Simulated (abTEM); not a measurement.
# Rocking curve of the 001 reflection of BaSi₂

BaSi₂ (space group P6/mmm, No. 191); a = 4.192 Å and c = 5.070 Å. A beam of 200 keV electrons is tilted in steps through the Bragg condition of 001 (1.0 on the axis, a tilt of 2.47 mrad), in a multislice simulation (abTEM) with the atoms at rest. It is also turned 46 mrad off the zone axis [210], so that at the Bragg condition 81 % or more of the intensity stays in the row of reflections through the direct beam and 001.

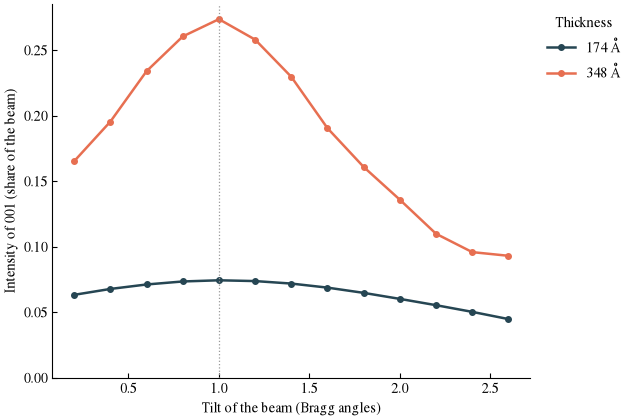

Behind 174 Å the curve is a single broad hump of 7.4 %. Behind 348 Å the highest value shown is 27 %, at the Bragg condition. The potential includes the change by bonding. With free atoms alone the curve for 348 Å would differ by up to 5 % of its highest value; such differences let electron diffraction measure bonding. Whether BaSi₂ takes this structure at room conditions isn't tested here.

The run (abTEM, rocking curves, BaSi2) took 42 s on 1 thread of Arm Neoverse V1, shared host.
